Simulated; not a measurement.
# Ga3I2: one candidate structure

Where does Ga3I2 go from the start given, anti-A-type sesquioxide type (P-3m1, No. 164)?

Method: DFT PBE, scalar-relativistic, plane waves, PAW.

## 1. The system as given

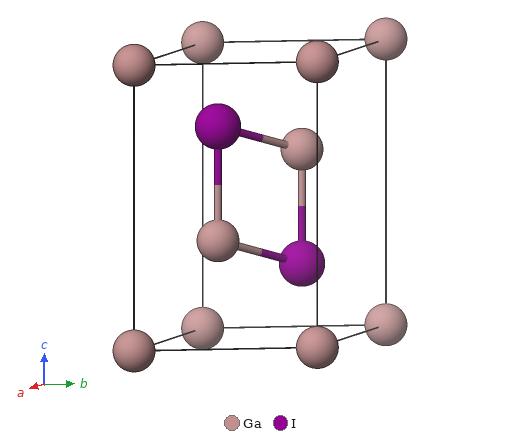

The starting structure, seen slightly off an axis (gallium pink, iodine purple). Atoms on the faces are drawn again on the opposite ones.

Structure file:

```
Ga I
1.0
     4.64078    0.00000    0.00000
    -2.32039    4.01903    0.00000
     0.00000    0.00000    7.22029
Ga I
3 2
Direct
  0.00000 0.00000 0.00000
  0.33333 0.66667 0.64500
  0.66667 0.33333 0.35500
  0.33333 0.66667 0.24500
  0.66667 0.33333 0.75500
```

## 2. A first look at the start

File input.yaml:

```yaml
crystal:
  lattice:
    - [4.6407765026, 0.0, 0.0]
    - [-2.3203882513, 4.0190303445, 0.0]
    - [0.0, 0.0, 7.2202944063]
  atoms:
    - { symbol: Ga, position: [0.0, 0.0, 0.0] }
    - { symbol: Ga, position: [0.3333333333, 0.6666666667, 0.645] }
    - { symbol: Ga, position: [0.6666666667, 0.3333333333, 0.355] }
    - { symbol: I, position: [0.3333333333, 0.6666666667, 0.245] }
    - { symbol: I, position: [0.6666666667, 0.3333333333, 0.755] }
basis:
  ecutwfc: 420
kpoints:
  mp_grid: { grid: [6, 6, 4] }
hamiltonian:
  xc: pbe
scf:
  occupations: { method: gaussian, width: 0.1 }
  lower_state_search: "off"
output:
  forces: true
  stress: true
  eigenvalues: true
```

On the command line:

```bash
> dft run input.yaml --threads 1 --pin off --max-ram 2560MiB --backend cpu --events-out ev --progress --plain --runs-dir out
```

Output, shortened:

```text
Warning: RAYON_NUM_THREADS=1 ignored (pool sized by the plan → 1); use --threads N
[...]
Pseudopotentials: kind: paw
Pseudopotential: Ga, paw, valence charge 13, recommended cutoff 420 eV (normal), Ga.paw
Pseudopotential: I, paw, valence charge 17, recommended cutoff 420 eV (normal), I.paw
Functional definition: PBE
[...]
Crystal: 5 atoms, lattice volume = 134.669 Å³
Basis set: ecut = 420 eV, 2659 PW (Γ), exchange–correlation on 64×64×100 points (8 copies of the dense FFT grid, shifted against one another)
Bands: 44, of which v1, the nominal top of the filled ones, is band 37 counted from 1 (36 counted from 0)
Symmetry: 12 space group operations
Space group: P-3m1 (ITA 164), of the structure as read, at distance tolerance 5.1e-5 Å
k-points: 24 of 144
[...]
SCF iter   1: F=—  HF=-26372.717933 eV  |F-HF|=—  |Δ(HF+E_count)|=         —  Δρ=3.65e-3  dr2=9.38e-2  ethr=1.77e-3  ⟨swp⟩=7.8  Hψ=4399  notcnv=0
[...]
SCF iter   9: F=-26372.696872 eV  HF=-26372.696872 eV  |F-HF|=4.98e-8  |Δ(HF+E_count)|=   1.13e-7  Δρ=7.21e-6  dr2=5.56e-8  ethr=1.37e-10  ⟨swp⟩=11.5  Hψ=5302  notcnv=0
[...]
SCF converged after 9 iterations
Free energy (F): -26372.696872 eV
[...]
E sigma→0 (E₀):  -26372.686768 eV
Entropy (-TS):   -0.020208 eV (-4.042 meV/atom)
Fermi energy:    9.524734 eV
[...]
--- Forces (eV/Å), atoms counted from 1 ---
  atom   1  Ga     0.00000000     0.00000000     0.00000000
  atom   2  Ga     0.00000000     0.00000000     0.06535084
  atom   3  Ga     0.00000000    -0.00000000    -0.06535084
  atom   4  I     -0.00000000     0.00000000    -1.35474539
  atom   5  I     -0.00000000    -0.00000000     1.35474539
[...]
--- Stress (GPa, compression-positive) ---
       12.638299       0.000000      -0.000000
        0.000000      12.638299       0.000000
       -0.000000       0.000000      10.012781
  P = ⅓ Tr σ = 11.7631 GPa (117.631 kbar)
--- Band table (eV; the first three rows and the last of 24) ---
[...]
```

Run time: 12 s. Hardware: 1 thread of Arm Neoverse V1, shared host; peak memory 0.42 GiB.

Read-out: pressure 11.8 GPa, largest force 1.35 eV/Å, gap on this mesh none (metal). Stress or forces are large, so a loose relaxation on a coarse mesh comes first.

## 3. A loose first relaxation

input.yaml, as its differences from that of step 2:

```diff
@@ -24 +24,6 @@
   eigenvalues: true
+relax:
+  adjacent_minimum: "off"
+  f_tol: 0.04
+  max_steps: 70
+  cell: { stress_tol: 0.4 }
```

On the command line:

```bash
> dft run input.yaml --threads 1 --pin off --max-ram 2560MiB --backend cpu --events-out ev --progress --plain --runs-dir out
```

Output:

```text
Warning: RAYON_NUM_THREADS=1 ignored (pool sized by the plan → 1); use --threads N
Engine: dft, aarch64-unknown-linux-gnu
[... 4 set-up lines as earlier in the session ...]
  parameter kappa = 0.804
  parameter beta = 0.06672455060314922
  exchange = pbe_x(kappa = kappa, mu = beta*pi^2/3)
  correlation = pbe_c(beta = beta)
Crystal: 5 atoms, lattice volume = 134.669 Å³
Basis set: ecut = 420 eV, 2659 PW (Γ), exchange–correlation on 64×64×100 points (8 copies of the dense FFT grid, shifted against one another)
Bands: 44, of which v1, the nominal top of the filled ones, is band 37 counted from 1 (36 counted from 0)
[... 2 set-up lines as earlier in the session ...]
k-points: 24 of 144
Non-local potential: Ga, projectors of the file, l = 0: 2, l = 1: 2, l = 2: 3, l = 3: 1
Non-local potential: I, projectors of the file, l = 0: 2, l = 1: 2, l = 2: 2, l = 3: 2
PAW form: soft (Blöchl's): semilocal exchange-correlation on the pseudo side does not see the compensation charge
PAW one-centre angular grid: Ga, 590 points (default); XC on 64 Gauss nodes
PAW one-centre angular grid: I, 590 points (default); XC on 64 Gauss nodes
Initial density: superposition of atomic densities (neutral atoms: chi_scale 0, normalization atom), corrected by the library's trained network
Initial wavefunctions: pseudopotential atomic-orbital guess
Functional: x = pbe(κ = 0.804, μ = 0.2195149727645171), c = pbe(β = 0.06672455060314922)
SCF iter   1: F=—  HF=-26372.717933 eV  |F-HF|=—  |Δ(HF+E_count)|=         —  Δρ=3.65e-3  dr2=9.38e-2  ethr=1.77e-3  ⟨swp⟩=7.8  Hψ=4399  notcnv=0
preconditioner: auto → LDOS  [metal: Δε(μ)=0.024 eV  Ē_g=13.787 eV  σ=0.100 eV  W_gap=0.13  n_scr=34 (ndim 8)  ℏωp=23.3 eV  f_vac=0.037  D(μ)=4.01/eV (n_scr^D=22)  β→1.0]
SCF iter   2: F=—  HF=-26372.699710 eV  |F-HF|=—  |Δ(HF+E_count)|=   1.82e-2  Δρ=2.30e-3  dr2=1.10e-2  ethr=1.28e-4  ⟨swp⟩=2.5  Hψ=1747  notcnv=0  defer=46
SCF iter   3: F=—  HF=-26372.699776 eV  |F-HF|=—  |Δ(HF+E_count)|=   6.55e-5  Δρ=1.72e-3  dr2=1.12e-2  ethr=1.50e-5  ⟨swp⟩=2.0  Hψ=1868  notcnv=0  defer=46
SCF iter   4: F=—  HF=-26372.697105 eV  |F-HF|=—  |Δ(HF+E_count)|=   2.67e-3  Δρ=6.58e-4  dr2=9.91e-4  ethr=1.50e-5  ⟨swp⟩=2.0  Hψ=1650  notcnv=0  defer=46
SCF iter   5: F=—  HF=-26372.696919 eV  |F-HF|=—  |Δ(HF+E_count)|=   1.86e-4  Δρ=3.01e-4  dr2=1.88e-4  ethr=1.36e-6  ⟨swp⟩=2.0  Hψ=1653  notcnv=0  defer=46
SCF iter   6: F=—  HF=-26372.696875 eV  |F-HF|=—  |Δ(HF+E_count)|=   4.46e-5  Δρ=1.07e-4  dr2=2.49e-5  ethr=2.57e-7  ⟨swp⟩=2.0  Hψ=1652  notcnv=0  defer=46
SCF iter   7: F=—  HF=-26372.696871 eV  |F-HF|=—  |Δ(HF+E_count)|=   3.73e-6  Δρ=4.41e-5  dr2=3.91e-6  ethr=3.41e-8  ⟨swp⟩=2.0  Hψ=1818  notcnv=0  defer=46
SCF iter   8: F=—  HF=-26372.696872 eV  |F-HF|=—  |Δ(HF+E_count)|=   1.12e-6  Δρ=1.28e-5  dr2=3.20e-7  ethr=5.36e-9  ⟨swp⟩=2.0  Hψ=1704  notcnv=0  defer=46
SCF iter   9: F=-26372.696872 eV  HF=-26372.696872 eV  |F-HF|=4.98e-8  |Δ(HF+E_count)|=   1.13e-7  Δρ=7.21e-6  dr2=5.56e-8  ethr=1.37e-10  ⟨swp⟩=11.5  Hψ=5302  notcnv=0
SCF 1 converged in 9 iterations: F = -26372.696872 eV  dr2 = 5.56e-8
relax step   1: F+E_penalty+E_count = -26372.69687202 eV  Δ(F+E_penalty+E_count) = +0.000e0 eV  max|allowed force component| = 1.355e0 eV/Å  Δτ_max = 0.0000 Å  P = +11.763 GPa  Ω = 134.669 Å³  (9 SCF iters, dr2 threshold 1.00e-7 eV, accepted)
[... from here on, the SCF cycles and remarks between the steps are left out ...]
relax step   2: F+E_penalty+E_count = -26373.94788542 eV  Δ(F+E_penalty+E_count) = -1.251e0 eV  max|allowed force component| = 6.888e-1 eV/Å  Δτ_max = 0.1505 Å  P = +5.306 GPa  Ω = 153.066 Å³  energy of the carried Pulay correction = -2.974e-3 eV  (9 SCF iters, dr2 threshold 5.00e-7 eV, accepted)
relax step   3: F+E_penalty+E_count = -26374.53284625 eV  Δ(F+E_penalty+E_count) = -5.850e-1 eV  max|allowed force component| = 2.938e-1 eV/Å  Δτ_max = 0.1634 Å  P = +1.214 GPa  Ω = 171.629 Å³  energy of the carried Pulay correction = -5.616e-3 eV  (9 SCF iters, dr2 threshold 5.00e-7 eV, accepted)
relax step   4: F+E_penalty+E_count = -26374.65312071 eV  Δ(F+E_penalty+E_count) = -1.203e-1 eV  max|allowed force component| = 1.736e-1 eV/Å  Δτ_max = 0.1166 Å  P = -0.458 GPa  Ω = 180.677 Å³  energy of the carried Pulay correction = -6.793e-3 eV  (8 SCF iters, dr2 threshold 5.00e-7 eV, accepted)
relax step   5: F+E_penalty+E_count = -26374.75144968 eV  Δ(F+E_penalty+E_count) = -9.833e-2 eV  max|allowed force component| = 3.118e-1 eV/Å  Δτ_max = 0.1045 Å  P = -1.390 GPa  Ω = 184.205 Å³  energy of the carried Pulay correction = -7.234e-3 eV  (8 SCF iters, dr2 threshold 5.00e-7 eV, accepted)
relax step   6: F+E_penalty+E_count = -26374.94119305 eV  Δ(F+E_penalty+E_count) = -1.897e-1 eV  max|allowed force component| = 2.977e-1 eV/Å  Δτ_max = 0.1935 Å  P = -2.211 GPa  Ω = 181.798 Å³  energy of the carried Pulay correction = -6.934e-3 eV  (8 SCF iters, dr2 threshold 5.00e-7 eV, accepted)
relax step   7: F+E_penalty+E_count = -26375.20656052 eV  Δ(F+E_penalty+E_count) = -2.654e-1 eV  max|allowed force component| = 3.365e-1 eV/Å  Δτ_max = 0.1943 Å  P = -1.639 GPa  Ω = 172.582 Å³  energy of the carried Pulay correction = -5.743e-3 eV  (8 SCF iters, dr2 threshold 5.00e-7 eV, accepted)
relax step   8: F+E_penalty+E_count = -26375.39093882 eV  Δ(F+E_penalty+E_count) = -1.844e-1 eV  max|allowed force component| = 2.492e-1 eV/Å  Δτ_max = 0.1949 Å  P = -0.143 GPa  Ω = 164.178 Å³  energy of the carried Pulay correction = -4.595e-3 eV  (9 SCF iters, dr2 threshold 5.00e-7 eV, accepted)
relax step   9: F+E_penalty+E_count = -26375.49125609 eV  Δ(F+E_penalty+E_count) = -1.003e-1 eV  max|allowed force component| = 1.412e-1 eV/Å  Δτ_max = 0.1949 Å  P = +0.601 GPa  Ω = 160.660 Å³  energy of the carried Pulay correction = -4.095e-3 eV  (9 SCF iters, dr2 threshold 5.00e-7 eV, accepted)
relax step  10: F+E_penalty+E_count = -26375.41782000 eV  Δ(F+E_penalty+E_count) = +7.344e-2 eV  max|allowed force component| = 6.516e-1 eV/Å  Δτ_max = 0.1925 Å  P = +0.801 GPa  Ω = 161.421 Å³  energy of the carried Pulay correction = -4.204e-3 eV  (8 SCF iters, dr2 threshold 5.00e-7 eV, rejected (line search))
relax step  11: F+E_penalty+E_count = -26375.50645789 eV  Δ(F+E_penalty+E_count) = -1.520e-2 eV  max|allowed force component| = 1.319e-1 eV/Å  Δτ_max = 0.0460 Å  P = +0.062 GPa  Ω = 162.780 Å³  energy of the carried Pulay correction = -4.397e-3 eV  (9 SCF iters, accepted)
relax step  12: F+E_penalty+E_count = -26375.51226689 eV  Δ(F+E_penalty+E_count) = -5.809e-3 eV  max|allowed force component| = 7.977e-2 eV/Å  Δτ_max = 0.0399 Å  P = +0.088 GPa  Ω = 164.947 Å³  energy of the carried Pulay correction = -4.702e-3 eV  (7 SCF iters, dr2 threshold 5.00e-7 eV, accepted)
relax step  13: F+E_penalty+E_count = -26375.51394320 eV  Δ(F+E_penalty+E_count) = -1.676e-3 eV  max|allowed force component| = 2.200e-3 eV/Å  Δτ_max = 0.0180 Å  P = +0.058 GPa  Ω = 164.661 Å³  energy of the carried Pulay correction = -4.662e-3 eV  (6 SCF iters, dr2 threshold 3.98e-7 eV, accepted)
relax step  14: F+E_penalty+E_count = -26375.69600834 eV  Δ(F+E_penalty+E_count) = -1.821e-1 eV  max|allowed force component| = 2.812e-2 eV/Å  Δτ_max = 0.0000 Å  P = +1.656 GPa  Ω = 164.661 Å³  stress off target by 4.17e0 GPa  SCF on the basis re-selected at this cell (its energy is not comparable with the rows above)  (9 SCF iters)
relax step  15: F+E_penalty+E_count = -26375.83214770 eV  Δ(F+E_penalty+E_count) = -1.361e-1 eV  max|allowed force component| = 7.330e-2 eV/Å  Δτ_max = 0.0538 Å  P = +1.082 GPa  Ω = 167.368 Å³  energy of the carried Pulay correction = -4.737e-4 eV  (7 SCF iters, dr2 threshold 5.00e-7 eV, accepted)
relax step  16: F+E_penalty+E_count = -26375.91447376 eV  Δ(F+E_penalty+E_count) = -8.233e-2 eV  max|allowed force component| = 3.421e-2 eV/Å  Δτ_max = 0.0547 Å  P = +0.473 GPa  Ω = 171.498 Å³  energy of the carried Pulay correction = -1.214e-3 eV  (7 SCF iters, dr2 threshold 5.00e-7 eV, accepted)
relax step  17: F+E_penalty+E_count = -26375.93498218 eV  Δ(F+E_penalty+E_count) = -2.051e-2 eV  max|allowed force component| = 2.811e-2 eV/Å  Δτ_max = 0.0349 Å  P = +0.022 GPa  Ω = 173.434 Å³  energy of the carried Pulay correction = -1.625e-3 eV  (7 SCF iters, dr2 threshold 5.00e-7 eV, accepted)
relax step  18: F+E_penalty+E_count = -26375.93813428 eV  Δ(F+E_penalty+E_count) = -3.152e-3 eV  max|allowed force component| = 2.786e-2 eV/Å  Δτ_max = 0.0000 Å  P = +0.052 GPa  Ω = 173.434 Å³  stress off target by 9.83e-2 GPa  SCF on the basis re-selected at this cell (its energy is not comparable with the rows above)  (8 SCF iters)
basis re-selected at this cell: Δ(F+E_penalty+E_count) = -3.152e-3 eV, ΔP = +0.029 GPa vs the last step (what re-selecting the basis moved, of the pressure what is left beyond the Pulay correction that the steps carried, after the strain that the cell walked since its last selection, with what the two solves' SCF thresholds leave and, on support functions, any second-order correction that the steps lacked; it is no measure of the basis error at this ecutwfc). The dense FFT grid was sized anew with the basis: this SCF ran on 30×30×72 points, the steps before it on 32×32×64, so part of this shift can come from that change (see relax.cell in the input reference). This SCF's stress stands 9.83e-2 GPa from its target on what of the cell is left free (relax.cell.stress_tol is 4.00e-1 GPa) and its largest allowed force component is 2.79e-2 eV/Å (relax.f_tol is 4.00e-2 eV/Å): within both
SCF converged after 8 iterations
Free energy (F): -26375.938134 eV
Harris-Foulkes:  -26375.938134 eV  (|F-HF|=6.18e-11)
Internal energy: -26375.927273 eV  (E = F + TS)
E sigma→0 (E₀):  -26375.932704 eV
Entropy (-TS):   -0.010861 eV (-2.172 meV/atom)
Fermi energy:    5.190496 eV
--- Per-component energies (eV) ---
  E_band       = -1073.550808
  E_kinetic    = 717.072404
  E_local      = -10805.813847  (includes V_loc(G=0)·N_el)
  E_nonlocal   = 1081.533802
  E_hartree    = 5201.340608
  E_xc         = -462.054962
  E_vxc        = -427.957914  (∫ρ·V_xc dr)
  E_paw        = -15583.854441  (= ΣΔE_a)
  E_vpaw       = -2041.067798  (= ΣTr[D̂ρ^β])
  E_aug_tail   = -0.000370  (compensation charges beyond the density's cutoff)
  E_ewald      = -6524.150468
  E_smearing   = -0.010861  (= −TS)
  E_closure    = -0.000000  (closes the sum)
  Σ components = -26375.938134   (vs F -26375.938134, Δ=0.00e0)
--- Forces (eV/Å), atoms counted from 1 ---
  atom   1  Ga     0.00000000     0.00000000     0.00000000
  atom   2  Ga    -0.00000000    -0.00000000     0.00813555
  atom   3  Ga     0.00000000     0.00000000    -0.00813555
  atom   4  I     -0.00000000    -0.00000000    -0.02786020
  atom   5  I      0.00000000     0.00000000     0.02786020
  max |Σ_I F_I| component: 3.47e-18 eV/Å
--- Stress (GPa, compression-positive) ---
        0.028123       0.000000       0.000000
       -0.000000       0.028123       0.000000
        0.000000       0.000000       0.098332
  P = ⅓ Tr σ = 0.0515 GPa (0.515 kbar)
--- Band table (eV; the first three rows and the last of 24) ---
  k-point 0: bands = ["-39.8823", "-39.8823", "-39.8502", "-39.8502", "-39.8502", "-39.8502", "-39.7636", "-39.7636", "-39.7636", "-39.7636", "-9.6620", "-9.5842", "-9.5842", "-9.5793", "-9.5793", "-9.4746", "-9.4113", "-9.4113", "-9.3963", "-9.3963", "-9.3945", "-9.3884", "-9.3884", "-9.3805", "-9.3805", "-7.7348", "-7.5327", "-2.9370", "-0.1294", "1.1067", "3.4534", "3.4534", "3.4952", "3.4952", "4.2779", "6.3499", "6.4094", "6.4094", "6.8404", "8.2593", "8.4975", "8.4975", "9.5331", "9.8986"]
[... 3 lines left out ...]
--- Relaxed structure (16 steps of the walk, 15 accepted, 2 SCFs on fresh bases) ---
  F+E_penalty+E_count = -26375.93813428 eV   max|allowed force component| = 2.786e-2 eV/Å   (the final SCF, on the basis selected at the relaxed cell)
  cell:  # Å, volume = 173.4342 Å³
    - [4.455874065297747, -2.266829607850858e-33, 3.952420854714317e-33]
    - [-2.2279370326488737, 3.8589001366120903, 5.3115113869341274e-17]
    - [2.03470306952371e-32, 9.542270813750586e-17, 10.086446600659645]
  atoms:
    - { symbol: Ga, position: [-8.116614318602957e-34, 2.746180535887006e-34, 1.8259502557015193e-18] }
    - { symbol: Ga, position: [0.3333333333333333, 0.6666666666666666, 0.47901704617256324] }
    - { symbol: Ga, position: [0.6666666666666666, 0.3333333333333333, 0.5209829538274369] }
    - { symbol: I, position: [0.3333333333333333, 0.6666666666666666, 0.2018058818040271] }
    - { symbol: I, position: [0.6666666666666666, 0.3333333333333333, 0.7981941181959731] }
```

Run time: 4.3 min. Hardware: 1 thread of Arm Neoverse V1, shared host; peak memory 0.48 GiB.

Step by step:

| step | energy from step 1 (eV/cell) | largest force component (eV/Å) | pressure (GPa) | volume (Å³) |
| --- | --- | --- | --- | --- |
| 1 | 0.0000 | 1.3547 | 11.76 | 134.67 |
| 2 | -1.2510 | 0.6888 | 5.31 | 153.07 |
| 3 | -1.8360 | 0.2938 | 1.21 | 171.63 |
| 4 | -1.9562 | 0.1736 | -0.46 | 180.68 |
| 5 | -2.0546 | 0.3118 | -1.39 | 184.20 |
| 6 | -2.2443 | 0.2977 | -2.21 | 181.80 |
| 7 | -2.5097 | 0.3365 | -1.64 | 172.58 |
| 8 | -2.6941 | 0.2492 | -0.14 | 164.18 |
| 9 | -2.7944 | 0.1412 | 0.60 | 160.66 |
| 10 | -2.7209 | 0.6516 | 0.80 | 161.42 |
| 11 | -2.8096 | 0.1319 | 0.06 | 162.78 |
| 12 | -2.8154 | 0.0798 | 0.09 | 164.95 |
| 13 | -2.8171 | 0.0022 | 0.06 | 164.66 |
| 14 | -2.9991 | 0.0281 | 1.66 | 164.66 |
| 15 | -3.1353 | 0.0733 | 1.08 | 167.37 |
| 16 | -3.2176 | 0.0342 | 0.47 | 171.50 |
| 17 | -3.2381 | 0.0281 | 0.02 | 173.43 |
| 18 | -3.2413 | 0.0279 | 0.05 | 173.43 |

Step 1 is the start. Steps 14, 18 each repeat the geometry before them on a plane-wave basis chosen anew, so the energy can jump there without any move. Step 10 was tried and not accepted.

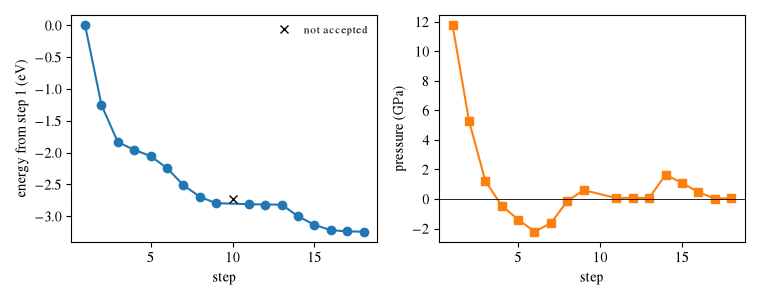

Energy and pressure along the relaxation.

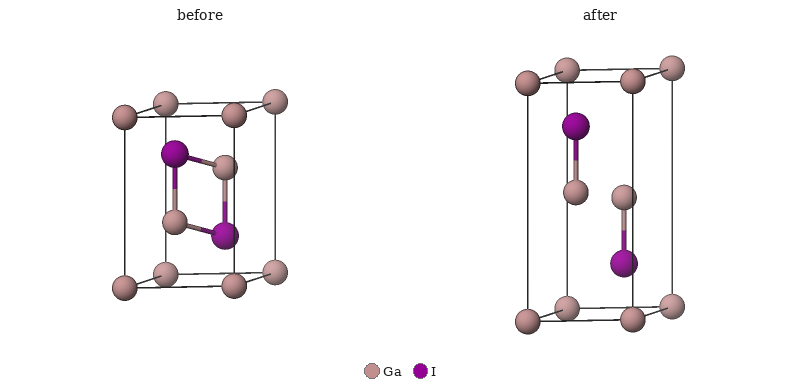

The structure before (left) and after (right) the relaxation, drawn at the same scale.

|  | before | after | change |
| --- | --- | --- | --- |
| a (Å) | 4.641 | 4.456 | -4.0 % |
| b (Å) | 4.641 | 4.456 | -4.0 % |
| c (Å) | 7.220 | 10.086 | +39.7 % |
| volume (Å³/atom) | 26.93 | 34.69 | +28.8 % |
| shortest distance (Å) | 2.795 | 2.607 | -6.7 % |
| space group (0.01 Å) | P-3m1 | P-3m1 | same |

Forces and stress were held to the start's 12 operations: a distortion of lower symmetry was not tested.

(Continued in part 2 of 2.)
